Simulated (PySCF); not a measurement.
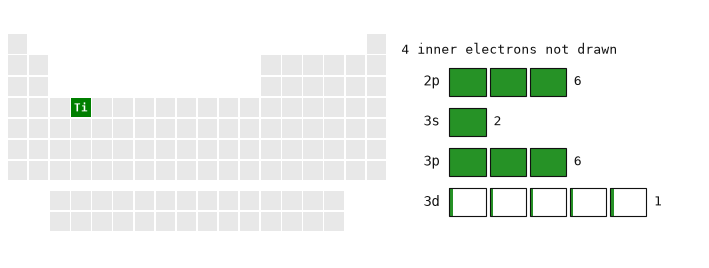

Fig. 1: Left, the place of titanium in the periodic table; right, the outer shells of the nominal configuration: a box for each of the 2l + 1 orbitals, shaded by the share of the shell that is filled, with the electron count at the right.

## Run report: Ti³⁺, atomic calculation

- system: Ti³⁺, configuration 1s2 2s2 2p6 3s2 3p6 3d1, multiplicity 2.
- method: unrestricted r2SCAN0, aug-cc-pVDZ-DK, spin-free X2C-1e, Gaussian nucleus (PySCF)

### Input file
```python
from pyscf import gto, scf, dft, mp, cc
import basis_set_exchange as bse
mol = gto.M(atom="Ti 0 0 0", charge=3, spin=1, symmetry="D2h",
            basis=gto.basis.parse(bse.get_basis("aug-cc-pVDZ-DK", elements=["Ti"], fmt="nwchem")),
            nucmod="G")
mf = dft.UKS(mol, xc="HYB_MGGA_XC_R2SCAN0").sfx2c1e()
mf.irrep_nelec = {'Ag': (3, 3), 'B1g': (1, 0), 'B1u': (2, 2), 'B2u': (2, 2), 'B3u': (2, 2)}
mf.kernel()
```

The script is an equivalent of what the driver set up; the driver started from orbitals of its own, so the log can be shorter than this script's would be, and it computed the properties (radii, ⟨L²⟩, response) afterwards. It held the occupations shell by shell, which the script's counts by irreducible representation don't always enforce.

### Output (extracts)
```
damping factor = 0
level_shift factor = 0
DIIS = <class 'pyscf.scf.diis.CDIIS'>
diis_start_cycle = 1
diis_space = 10
diis_damp = 0
SCF conv_tol = 1e-09
SCF conv_tol_grad = None
number electrons alpha = 10  beta = 9
XC functionals = HYB_MGGA_XC_R2SCAN0
    M. Bursch, H. Neugebauer, S. Ehlert, and S. Grimme.,  J. Chem. Phys. 156, 134105 (2022)
cycle= 1 E= -851.879322125742  delta_E= -0.00242  |g|= 0.00626  |ddm|= 0.289
cycle= 2 E= -851.879337080329  delta_E= -1.5e-05  |g|= 0.00078  |ddm|= 0.017
cycle= 3 E= -851.879337348453  delta_E= -2.68e-07  |g|= 4.77e-05  |ddm|= 0.00135
cycle= 4 E= -851.879337349441  delta_E= -9.88e-10  |g|= 2.88e-06  |ddm|= 0.00016
converged SCF energy = -851.879337349441  <S^2> = 0.7508358  2S+1 = 2.0008356
```

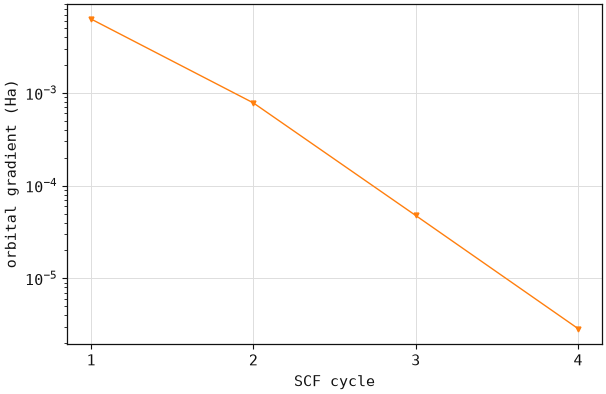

Fig. 2: Convergence: orbital gradient against the SCF cycle. The residual falls at every step. It goes from 0.0063 to 2.9×10⁻⁶ in 4 steps.

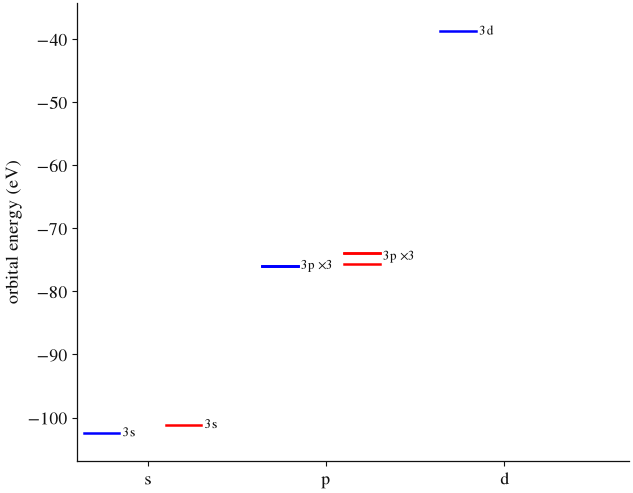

Fig. 3: Orbital energies of the mean field, from the top down to −102.4 eV, by angular momentum, α spin at the left of each column and β at the right; ×n counts the orbitals under one label. The highest filled orbital is 3d α at −38.8 eV, the lowest empty one d α at −33.5 eV.

### Key numbers

```tsv
quantity	value
outcome	converged
total energy	−851.879337 hartree
⟨S²⟩	0.751
⟨L²⟩	6.01
SCF iterations	4
hardware	1 CPU thread, shared host
CPU time	1.1 s (integrals apart)
```
